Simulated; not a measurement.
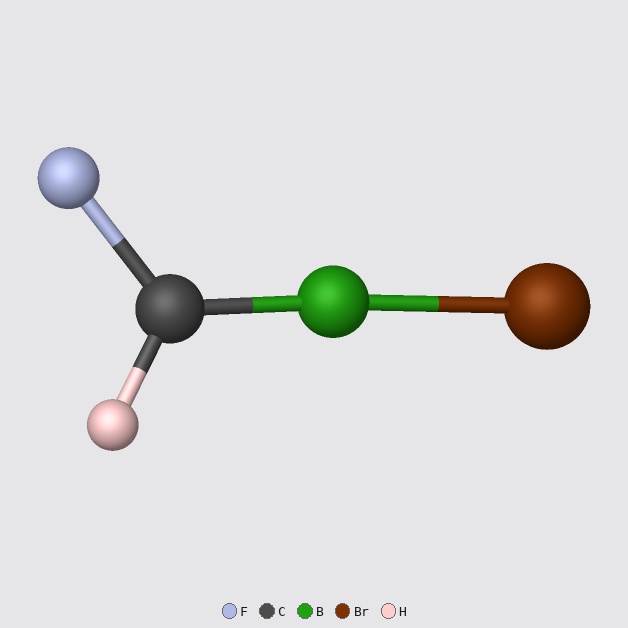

Rendered structure (ball-and-stick style).

The computed structure is the end point of a PBE0-D4/def2-TZVP optimisation. No frequency run is at hand to confirm it as a minimum.

What is the molecular formula?

CHBBrF, 5 atoms: 1 carbon, 1 hydrogen, 1 boron, 1 bromine and 1 fluorine.

How many bonds of each kind are drawn?

1 C–F, 1 C–B, 1 B–Br, 1 C–H. Sticks follow a distance rule.

The parts below concern this one geometry. Atoms keep their numbers from picture to picture.

## Dipole moment

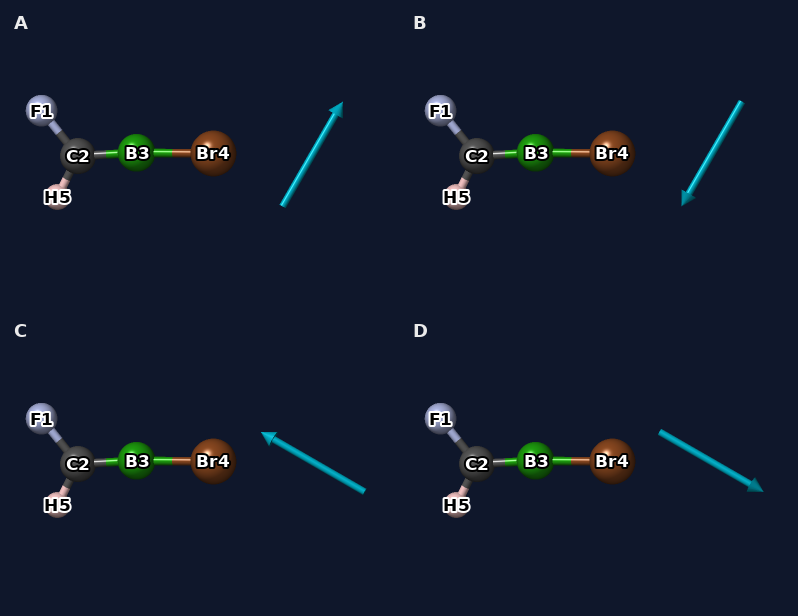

The same molecule four times, each with an arrow. No frequency run is at hand to confirm it as a minimum. Method: RKS PBE0-D4/def2-TZVP.

Which arrow points along the dipole moment, from the negative to the positive end?

D. The dipole moment is 2.13 D; it points from the side of F1 to the side of Br4 (the outermost atoms at the two ends).

## Charges

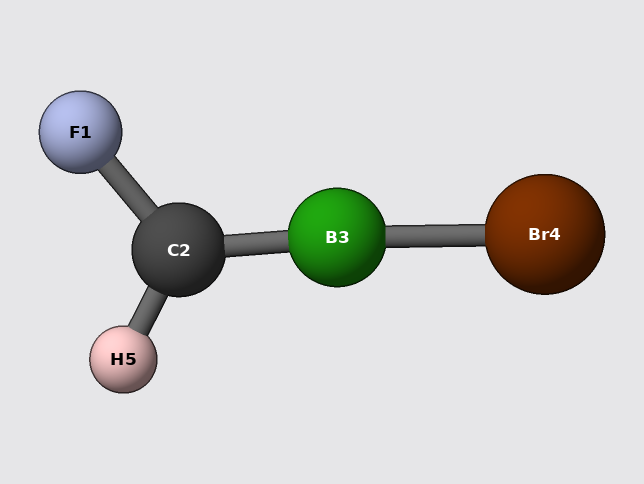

The questions are on Mulliken charges. No frequency run is at hand to confirm it as a minimum. Level of theory: RKS PBE0-D4/def2-TZVP.

List the Mulliken charges.

```
atom  value (e)
  F1      −0.20
  C2       0.13
  B3      −0.14
 Br4       0.08
  H5       0.13
```

## Electronic properties

No frequency run is at hand to confirm it as a minimum. Level of theory: RKS PBE0-D4/def2-TZVPP.

Computed properties:

- HOMO energy (Kohn–Sham orbital): −6.33 eV
- LUMO energy (Kohn–Sham orbital): −2.23 eV
- HOMO–LUMO gap: 4.10 eV

Mulliken values depend strongly on the basis set and can even reverse the polarity of a bond.

Wall times with 5 atoms in the input: PBE0-D4/def2-TZVPP, 2.5 s; PBE0-D4/def2-TZVP, 31 s. They ran on 2 threads of Arm Neoverse V1. Launch command: `dft run in.yaml --threads 2 --pin off --events-out ev --progress --plain --max-ram 4352MiB`. The times give a sense of scale, and aren't a controlled comparison. The hosts were shared, so the times are rough. The program was a development build.
